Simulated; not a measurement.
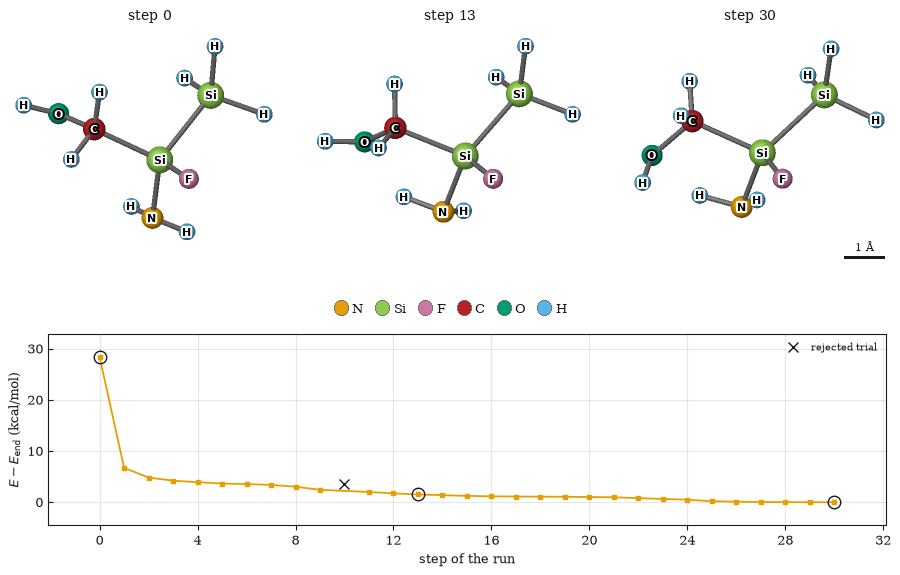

Frames of a relaxation of CH8FNOSi2, marked on the history of the run. A ball-and-stick model, seen at a tilt.

The run prepares the start of a later molecular dynamics calculation, from a guessed geometry.

These are results of RKS PBE/STO-3G, not measurements.

Input
```yaml
crystal:
  periodic: [false, false, false]
  atoms:
    - { symbol: "N", position_ang: [1.1177, -0.8823, 1.5354] }
    - { symbol: Si, position_ang: [0.7309, -0.2249, -0.0392] }
    - { symbol: F, position_ang: [2.0938, -0.2849, -0.8473] }
    - { symbol: Si, position_ang: [-0.83, -1.4008, -1.2036] }
    - { symbol: C, position_ang: [0.1758, 1.5677, 0.0286] }
    - { symbol: O, position_ang: [-0.9903, 1.8686, 0.8381] }
    - { symbol: H, position_ang: [1.3701, -1.8116, 1.4603] }
    - { symbol: H, position_ang: [0.2617, -0.7848, 2.0817] }
    - { symbol: H, position_ang: [-2.1729, -1.4307, -0.3857] }
    - { symbol: H, position_ang: [-1.162, -0.8048, -2.5122] }
    - { symbol: H, position_ang: [-0.4776, -2.8229, -1.37] }
    - { symbol: H, position_ang: [1.0149, 2.1767, 0.4779] }
    - { symbol: H, position_ang: [-0.071, 1.9727, -0.9809] }
    - { symbol: H, position_ang: [-1.0742, 2.8328, 0.9459] }
basis:
  gaussian: { orbitals: STO-3G }
hamiltonian:
  xc: pbe
relax:
  f_tol: 0.02
  max_steps: 40
scf:
  lower_state_search: "off"
```

Command:
```bash
dft run input.yaml --threads 1 --pin off --max-ram 2048MiB --backend cpu --events-out ev --progress --plain --runs-dir out
```

> Describe the path.

Over 29 accepted moves (30 points after the start) the energy falls by 28.4 kcal/mol. Largest force component: 5.3 eV/Å at the start, 0.01 eV/Å at the end. The line search rejected the trial step at point 10 of the run, counted from 0. The largest move after the best rigid fit is that of H14, 2.06 Å. By element the largest moves are H 2.06 Å, O 1.07 Å, N 0.40 Å, Si 0.37 Å, C 0.30 Å, F 0.19 Å. Among the contacts that change: Si4–H9 1.573 → 1.456 Å, N1–H7 0.966 → 1.065 Å, N1–H8 1.020 → 1.094 Å, Si2–F3 1.586 → 1.656 Å. Among the angles between lasting bonds that change: N1–Si2–C5 113.1° → 97.7°, Si2–C5–O6 117.1° → 107.7°, C5–O6–H14 109.7° → 100.9°. Among other motions, groups turn about C5–O6 by about 85°, Si2–C5 by about 65°, N1–Si2 by about 60°. Cost: 2 min on 1 thread of Arm Neoverse V1, with other jobs on the host, peak memory 0.17 GiB. From step 0 to 13: H7 moves most (1.03 Å), energy −26.9 kcal/mol. From step 13 to 30: H14 moves most (1.34 Å), energy −1.51 kcal/mol.

```json
{"step": "0", "E − E(0), kcal/mol": "0.00", "largest force component, eV/Å": "5.2867", "note": ""}
{"step": "1", "E − E(0), kcal/mol": "-21.66", "largest force component, eV/Å": "1.2129", "note": ""}
{"step": "2", "E − E(0), kcal/mol": "-23.57", "largest force component, eV/Å": "0.5079", "note": ""}
{"step": "3", "E − E(0), kcal/mol": "-24.17", "largest force component, eV/Å": "0.5413", "note": ""}
{"step": "4", "E − E(0), kcal/mol": "-24.48", "largest force component, eV/Å": "0.3088", "note": ""}
{"step": "5", "E − E(0), kcal/mol": "-24.73", "largest force component, eV/Å": "0.1225", "note": ""}
{"step": "6", "E − E(0), kcal/mol": "-24.84", "largest force component, eV/Å": "0.1903", "note": ""}
{"step": "7", "E − E(0), kcal/mol": "-24.99", "largest force component, eV/Å": "0.5068", "note": ""}
{"step": "8", "E − E(0), kcal/mol": "-25.34", "largest force component, eV/Å": "0.3510", "note": ""}
{"step": "9", "E − E(0), kcal/mol": "-25.96", "largest force component, eV/Å": "0.4508", "note": ""}
{"step": "10", "E − E(0), kcal/mol": "-24.86", "largest force component, eV/Å": "2.6703", "note": "rejected"}
{"step": "11", "E − E(0), kcal/mol": "-26.39", "largest force component, eV/Å": "0.1451", "note": ""}
{"step": "12", "E − E(0), kcal/mol": "-26.65", "largest force component, eV/Å": "0.1383", "note": ""}
{"step": "13", "E − E(0), kcal/mol": "-26.87", "largest force component, eV/Å": "0.3055", "note": ""}
{"step": "14", "E − E(0), kcal/mol": "-27.00", "largest force component, eV/Å": "0.3626", "note": ""}
{"step": "15", "E − E(0), kcal/mol": "-27.14", "largest force component, eV/Å": "0.3349", "note": ""}
{"step": "16", "E − E(0), kcal/mol": "-27.23", "largest force component, eV/Å": "0.1299", "note": ""}
{"step": "17", "E − E(0), kcal/mol": "-27.27", "largest force component, eV/Å": "0.0554", "note": ""}
{"step": "18", "E − E(0), kcal/mol": "-27.29", "largest force component, eV/Å": "0.2190", "note": ""}
{"step": "19", "E − E(0), kcal/mol": "-27.32", "largest force component, eV/Å": "0.1624", "note": ""}
{"step": "21", "E − E(0), kcal/mol": "-27.41", "largest force component, eV/Å": "0.4634", "note": ""}
{"step": "22", "E − E(0), kcal/mol": "-27.59", "largest force component, eV/Å": "0.3800", "note": ""}
{"step": "23", "E − E(0), kcal/mol": "-27.74", "largest force component, eV/Å": "0.6675", "note": ""}
{"step": "24", "E − E(0), kcal/mol": "-27.89", "largest force component, eV/Å": "0.2643", "note": ""}
{"step": "25", "E − E(0), kcal/mol": "-28.19", "largest force component, eV/Å": "0.1383", "note": ""}
{"step": "26", "E − E(0), kcal/mol": "-28.28", "largest force component, eV/Å": "0.3175", "note": ""}
{"step": "27", "E − E(0), kcal/mol": "-28.35", "largest force component, eV/Å": "0.1710", "note": ""}
{"step": "28", "E − E(0), kcal/mol": "-28.37", "largest force component, eV/Å": "0.0723", "note": ""}
{"step": "29", "E − E(0), kcal/mol": "-28.38", "largest force component, eV/Å": "0.0301", "note": ""}
{"step": "30", "E − E(0), kcal/mol": "-28.39", "largest force component, eV/Å": "0.0105", "note": ""}
```

Limits of the set-up: STO-3G is a minimal basis, so the numbers are rough.
